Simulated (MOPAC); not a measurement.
# PM6 run of C2H6ClFNOV (SMILES C[N]=[V]([F])([Cl])[O]C)

Aim: the vertical ionisation energy of C2H6ClFNOV at PM6, from 2 runs. 

The results are computed with MOPAC 23.2.5.

## Step 1: The system as given

C2H6ClFNOV: 13 atoms, total charge 0, spin state singlet. As SMILES, `C[N]=[V]([F])([Cl])[O]C`. The shape was relaxed beforehand at PM6. This is one conformer, not always the lowest.

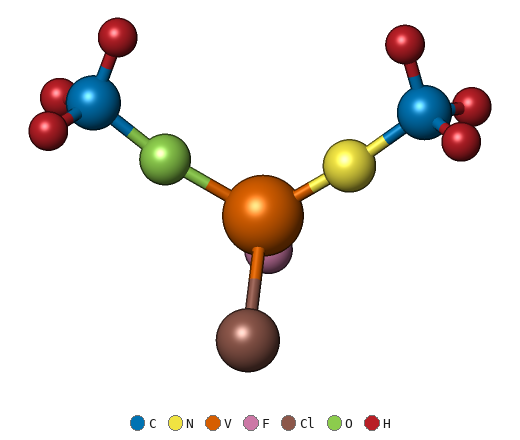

Viewed from a chosen angle; carbon blue, nitrogen yellow, vanadium orange, fluorine pink, chlorine brown, oxygen green, hydrogen red.

## Step 2: The harmonic vibrations at PM6

The input, mol.mop:

```
PM6 SINGLET THERMO(298,398,100) FORCE AUX(PRECISION=6) THREADS=1
PM6 frequencies
C[N]=[V]([F])([Cl])[O]C
C -2.236562 1 1.164063 1 0.141283 1
N -1.018791 1 0.775723 1 -0.506671 1
V 0.309378 1 0.230924 1 -1.126792 1
F -0.014267 1 -0.757772 1 -2.536181 1
Cl 1.551966 1 1.870153 1 -1.908195 1
O 1.307537 1 -0.739297 1 -0.137650 1
C 1.961995 1 -1.523486 1 0.802384 1
H -2.303487 1 0.766749 1 1.172801 1
H -3.125158 1 0.799567 1 -0.412444 1
H -2.319714 1 2.267762 1 0.204971 1
H 2.112467 1 -2.526282 1 0.372088 1
H 1.338912 1 -1.581708 1 1.709248 1
H 2.931012 1 -1.051325 1 1.029098 1
```

Command:

```console
$ mopac mol.mop
```

mol.out:

```text
MOPAC v23.2.5
PM6 CALCULATION RESULTS
[...]
           Empirical Formula: C2 H6 N O V F Cl  =    13 atoms
      MOLECULAR POINT GROUP   :   C1
[...]
 DIPOLE           X         Y         Z       TOTAL
 POINT-CHG.    -3.839     3.634    -2.491     5.843
 HYBRID         2.142     0.012     0.704     2.254
 SUM           -1.697     3.645    -1.787     4.400
          GRADIENT NORM =   0.04640
[...]
          ZERO POINT ENERGY      49.581 KCAL/MOL
[...]
 FREQUENCY            48.95         C  1 -- H  9         +31.6% (999.0%)      0.0%
[...]
 FREQUENCY            56.53         C  7 -- H 12         +32.0% (938.8%)      0.2%
[...]
 FREQUENCY          2667.23         C  7 -- H 12         +66.4% ( 83.9%)     99.7%
[...]
 FREQUENCY          2669.08         C  7 -- H 13         +51.4% ( 73.8%)     98.3%
[...]
 FREQUENCY          2743.44         C  7 -- H 13         +34.2% ( 56.3%)     96.4%
[...]
 FREQUENCY          2751.85         C  1 -- H 10         +33.4% ( 55.6%)     95.8%
[...]
   TEMP. (K)   PARTITION FUNCTION   H.O.F.    ENTHALPY  HEAT CAPACITY ENTROPY
                                   KCAL/MOL   CAL/MOLE    CAL/K/MOL  CAL/K/MOL
 298.00  VIB.     0.8240D+04                  5081.4173    27.7296    34.9699
         ROT.     0.6018D+06                   888.2803     2.9808    29.4258
         INT.     0.4959D+10                  5969.6976    30.7104    64.3957
         TRA.     0.2058D+28                  1480.4672     4.9680    41.2169
         TOT.                     -170.629    7450.1648    35.6784   105.6126
 298.00  VIB.     0.8240D+04                  5081.4173    27.7296    34.9699
         ROT.     0.6018D+06                   888.2803     2.9808    29.4258
[...]
           FORCE CONSTANT IN CARTESIAN COORDINATES (Millidynes/A)
    ATOM   CHEMICAL       X               Y               Z
   NUMBER   SYMBOL  FORCE CONSTANT  FORCE CONSTANT  FORCE CONSTANT
      1       C        8.159931        5.982768        5.961250
      2       N       11.631013        1.257641        1.183716
      3       V        6.936431        3.911240        3.508545
      4       F        0.668697        0.159525        2.216610
      5      Cl        0.409985        0.844821        0.281602
      6       O        1.805378        7.102245        2.631239
      7       C        6.289278        7.116475        6.453449
      8       H        1.275774        2.840717        1.166700
      9       H        1.254409        0.509610        3.513462
     10       H        1.235017        2.690559        1.348303
[...]
 * JOB ENDED NORMALLY *
[...]
```

Wall time 0.77 s (1 thread of Arm Neoverse N1, shared host).

## Step 3: The doublet cation: the energy at PM6

The input, input.mop:

```
DISP 1SCF CHARGE=1 PM6 AUX(PRECISION=6) T=10M THREADS=1
C2H6ClFNOV

C     -2.236562 +1     1.164063 +1     0.141283 +1
N     -1.018791 +1     0.775723 +1    -0.506671 +1
V      0.309378 +1     0.230924 +1    -1.126792 +1
F     -0.014267 +1    -0.757772 +1    -2.536181 +1
Cl     1.551966 +1     1.870153 +1    -1.908195 +1
O      1.307537 +1    -0.739297 +1    -0.137650 +1
C      1.961995 +1    -1.523486 +1     0.802384 +1
H     -2.303487 +1     0.766749 +1     1.172801 +1
H     -3.125158 +1     0.799567 +1    -0.412444 +1
H     -2.319714 +1     2.267762 +1     0.204971 +1
H      2.112467 +1    -2.526282 +1     0.372088 +1
H      1.338912 +1    -1.581708 +1     1.709248 +1
H      2.931012 +1    -1.051325 +1     1.029098 +1
```

Command:

```console
$ mopac input.mop
```

input.out, shortened:

```text
MOPAC v23.2.5
PM6 CALCULATION RESULTS
[...]
           Empirical Formula: C2 H6 N O V F Cl  =    13 atoms
      MOLECULAR POINT GROUP   :   C1
[...]
     SCF FIELD WAS ACHIEVED
[...]
                              SUM =         15.53451 KCAL/MOL = FINAL HEAT OF FORMATION
          TOTAL ENERGY            =      -1624.23656 EV
          ELECTRONIC ENERGY       =      -5552.49195 EV
          CORE-CORE REPULSION     =       3928.25539 EV
          COSMO AREA              =        165.87 SQUARE ANGSTROMS
          COSMO VOLUME            =        155.72 CUBIC ANGSTROMS
          IONIZATION POTENTIAL    =         14.023222 EV
          ALPHA SOMO LUMO (EV)    =        -14.477 -4.735
          BETA  SOMO LUMO (EV)    =        -14.023 -7.296
          NO. OF ALPHA ELECTRONS  =         22
          NO. OF BETA  ELECTRONS  =         21
          MOLECULAR WEIGHT        =        165.4684         POINT GROUP:  C1
[...]
                             CARTESIAN COORDINATES
   1    C       -2.236562000     1.164063000     0.141283000
[...]
              NET ATOMIC CHARGES AND DIPOLE CONTRIBUTIONS
  ATOM NO.   TYPE          CHARGE      No. of ELECS.   s-Pop       p-Pop       d-Pop
    1          C          -0.428961        4.4290     1.09526     3.33370
    2          N           0.019861        4.9801     1.56856     3.41158
    3          V           1.091536        3.9085     0.62602     0.79020     2.49224
    4          F          -0.298632        7.2986     1.92066     5.37797
    5         Cl          -0.099762        7.0998     1.99736     5.10140     0.00100
    6          O          -0.284386        6.2844     1.61506     4.66932
    7          C          -0.189568        4.1896     1.09840     3.09117
    8          H           0.231251        0.7687     0.76875
    9          H           0.223839        0.7762     0.77616
   10          H           0.210032        0.7900     0.78997
   11          H           0.179413        0.8206     0.82059
   12          H           0.166928        0.8331     0.83307
[...]
 DIPOLE           X         Y         Z       TOTAL
 POINT-CHG.    -3.119    -0.529     6.252     7.007
 HYBRID        -0.071    -0.479    -0.981     1.094
 SUM           -3.190    -1.008     5.271     6.243
[...]
 * JOB ENDED NORMALLY *
[...]
```

It took 0.16 s on 1 thread of Arm Neoverse N1, shared host.

## Step 4: Summary of results

Level: PM6.

| quantity | value |
| --- | --- |
| run 2, PM6: heat of formation | -170.6 kcal/mol |
| run 2, PM6: lowest harmonic wavenumber | 49 cm⁻¹ |
| run 2, PM6: highest harmonic wavenumber | 2752 cm⁻¹ |
| run 2, PM6: zero-point energy | 207.4 kJ/mol |
| doublet cation: total energy | -59.68959 Eh |
| doublet cation: HOMO energy (over α and β) | -14.02 eV |
| doublet cation: LUMO energy (over α and β) | -7.30 eV |
| doublet cation: heat of formation | 15.5 kcal/mol |
| doublet cation: ⟨S²⟩ | 0.783 |
| vertical ionisation energy (to the doublet cation) | 8.073 eV |

**Reading.** The vertical ionisation energy comes to 8.07 eV (186 kcal/mol). All 33 modes (run 2, PM6) are real, so the shape is a minimum at this level.
